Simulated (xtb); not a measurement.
# C2H7BrGeO (SMILES OC[CH]([GeH3])Br): GFN1-xTB

Aim: the vertical ionisation energy of C2H7BrGeO at GFN1-xTB, from 2 runs. 

The results are computed with xtb 6.7.1.

18 further runs of the same task are left out: 18 set aside as unsound or not needed.

## Step 1: Starting point

The species is C2H7BrGeO (12 atoms), meant as a singlet with charge 0. SMILES: `OC[CH]([GeH3])Br`. The shape comes from GFN2-xTB, which is rough for such elements, and wasn't checked as a minimum. This is one conformer, not always the lowest.

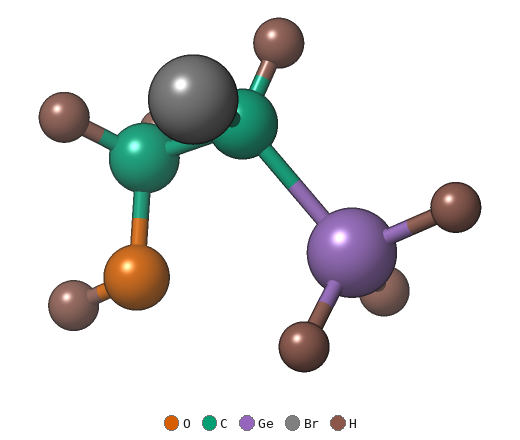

Viewed from a chosen angle; oxygen orange, carbon teal, germanium purple, bromine grey, hydrogen brown.

## Step 2: Energy and gradient at GFN1-xTB

Contents of in.coord:

```
$coord angs
     0.4305400     0.2219000     1.4846900  O
    -0.4223100     1.0033200     0.6794600  C
    -0.2609700     0.4724800    -0.7246300  C
     0.2645000    -1.4435200    -0.6338900  Ge
     1.2216500     1.3513900    -1.6496400  Br
     0.4053100     0.5218800     2.3985000  H
    -1.4701400     0.8661700     0.9852200  H
    -0.1741800     2.0700900     0.7574600  H
    -1.1397600     0.6867700    -1.3307700  H
     0.1834900    -1.9697500    -2.0372300  H
    -0.6989400    -2.2007700     0.2222100  H
     1.6608100    -1.5799600    -0.1513900  H
$end
```

Started as:

```console
xtb in.coord --gfn1 --grad | tee xtb.out
```

The program printed, cut to the lines that bear on the results:

```text
* xtb version 6.7.1
[...]
[WARNING] Please study the warnings concerning your input carefully
-1- prog_main_parseArguments: The use of '--gfn1' is discouraged, please use '--gfn 1' next time
########################################################################
[...]
          :  # basis functions                  46          :
[...]
          :  # electrons                        32          :
[...]
          :  Hamiltonian                  GFN1-xTB          :
[...]
          :  net charge                          0          :
          :  unpaired electrons                  0          :
[...]
   *** convergence criteria satisfied after 11 iterations ***
[...]
         ::                     SUMMARY                     ::
         :::::::::::::::::::::::::::::::::::::::::::::::::::::
         :: total energy             -18.238010786360 Eh    ::
         :: gradient norm              0.019543864225 Eh/a0 ::
         :: HOMO-LUMO gap              4.716304398327 eV    ::
         ::.................................................::
         :: SCC energy               -18.359055348477 Eh    ::
         :: -> electrostatic           0.057720586080 Eh    ::
         :: repulsion energy           0.125808428079 Eh    ::
         :: dispersion energy         -0.004763861593 Eh    ::
         :: halogen bond corr.        -0.000000004369 Eh    ::
         :: add. restraining           0.000000000000 Eh    ::
         :: total charge               0.000000000000 e     ::
         :::::::::::::::::::::::::::::::::::::::::::::::::::::
[...]
        16        2.0000           -0.4254466             -11.5770 (HOMO)
        17                         -0.2521256              -6.8607 (LUMO)
[...]
     #   Z sym  total        # sym  WBO       # sym  WBO       # sym  WBO
 ---------------------------------------------------------------------------
     1   8 O    2.018 --     2 C    0.945     6 H    0.873     4 Ge   0.142
     2   6 C    3.913 --     3 C    1.024     8 H    0.975     7 H    0.966
                             1 O    0.945
     3   6 C    3.907 --     2 C    1.024     9 H    0.971     5 Br   0.938
                             4 Ge   0.879
     4  32 Ge   4.054 --    12 H    0.921    10 H    0.919    11 H    0.913
                             3 C    0.879     5 Br   0.263     1 O    0.142
     5  35 Br   1.255 --     3 C    0.938     4 Ge   0.263
     6   1 H    0.887 --     1 O    0.873
     7   1 H    1.015 --     2 C    0.966
     8   1 H    1.018 --     2 C    0.975
     9   1 H    1.010 --     3 C    0.971
    10   1 H    0.995 --     4 Ge   0.919
[...]
          | TOTAL ENERGY              -18.238010786360 Eh   |
          | GRADIENT NORM               0.019543864225 Eh/α |
          | HOMO-LUMO GAP               4.716304398327 eV   |
           -------------------------------------------------
[...]
```

Standard error:

```text
normal termination of xtb
```

It took 0.11 s on 1 thread of Intel Xeon Platinum 8175M at 2.50GHz (Skylake/Cascade Lake), shared host.

## Step 3: The doublet cation

Contents of coord:

```
$coord angs
     0.4305400     0.2219000     1.4846900  O
    -0.4223100     1.0033200     0.6794600  C
    -0.2609700     0.4724800    -0.7246300  C
     0.2645000    -1.4435200    -0.6338900  Ge
     1.2216500     1.3513900    -1.6496400  Br
     0.4053100     0.5218800     2.3985000  H
    -1.4701400     0.8661700     0.9852200  H
    -0.1741800     2.0700900     0.7574600  H
    -1.1397600     0.6867700    -1.3307700  H
     0.1834900    -1.9697500    -2.0372300  H
    -0.6989400    -2.2007700     0.2222100  H
     1.6608100    -1.5799600    -0.1513900  H
$end
```

Started as:

```console
xtb coord --chrg 1 --uhf 1 --gfn 1 --json --grad > run.log
```

The program printed, cut to the lines that bear on the results:

```text
* xtb version 6.7.1
[...]
          :  # basis functions                  46          :
[...]
          :  # electrons                        31          :
[...]
          :  Hamiltonian                  GFN1-xTB          :
[...]
          :  net charge                          1          :
          :  unpaired electrons                  1          :
[...]
   *** convergence criteria satisfied after 15 iterations ***
[...]
         ::                     SUMMARY                     ::
         :::::::::::::::::::::::::::::::::::::::::::::::::::::
         :: total energy             -17.701981905296 Eh    ::
         :: gradient norm              0.061602977814 Eh/a0 ::
         :: HOMO-LUMO gap              4.331800517365 eV    ::
         ::.................................................::
         :: SCC energy               -17.823026467413 Eh    ::
         :: -> electrostatic           0.154151389060 Eh    ::
         :: repulsion energy           0.125808428079 Eh    ::
         :: dispersion energy         -0.004763861593 Eh    ::
         :: halogen bond corr.        -0.000000004369 Eh    ::
         :: add. restraining           0.000000000000 Eh    ::
         :: total charge               1.000000000000 e     ::
         :::::::::::::::::::::::::::::::::::::::::::::::::::::
[...]
        16        1.0092           -0.6426442             -17.4872 (HOMO)
        17                         -0.4834534             -13.1554 (LUMO)
[...]
          | TOTAL ENERGY              -17.701981905296 Eh   |
          | GRADIENT NORM               0.061602977814 Eh/α |
          | HOMO-LUMO GAP               4.331800517365 eV   |
           -------------------------------------------------
[...]
```

Standard error:

```text
normal termination of xtb
```

It took 0.093 s on 1 thread of Intel Xeon Platinum 8175M at 2.50GHz (Skylake/Cascade Lake), shared host.

## Step 4: What came out

At GFN1-xTB:

| quantity | value |
| --- | --- |
| singlet C2H7BrGeO: total energy | -18.23801 Eh |
| singlet C2H7BrGeO: dipole moment | 4.60 D |
| singlet C2H7BrGeO: HOMO energy | -11.58 eV |
| singlet C2H7BrGeO: LUMO energy | -6.86 eV |
| singlet C2H7BrGeO: HOMO–LUMO gap | 4.72 eV |
| singlet C2H7BrGeO: dispersion energy | -12.51 kJ/mol |
| singlet C2H7BrGeO: largest force on an atom | 0.548 eV/Å |
| doublet cation: total energy | -17.70198 Eh |
| doublet cation: HOMO energy (partly filled) | -17.49 eV |
| doublet cation: LUMO energy | -13.16 eV |
| doublet cation: dispersion energy | -12.51 kJ/mol |
| doublet cation: largest force on an atom | 2.500 eV/Å |
| vertical ionisation energy (to the doublet cation) | 14.586 eV |

Removing an electron at fixed nuclei costs 14.59 eV (336 kcal/mol). The largest force (singlet C2H7BrGeO) is 0.55 eV/Å: the shape isn't a stationary point for this species at this level. No empirical shift is applied, and without it xTB methods put this difference several eV too high. Mulliken charges (singlet C2H7BrGeO) run from -0.53 on O1 to +0.35 on H6. Mulliken charges (doublet cation) run from -0.52 on O1 to +0.40 on H6.
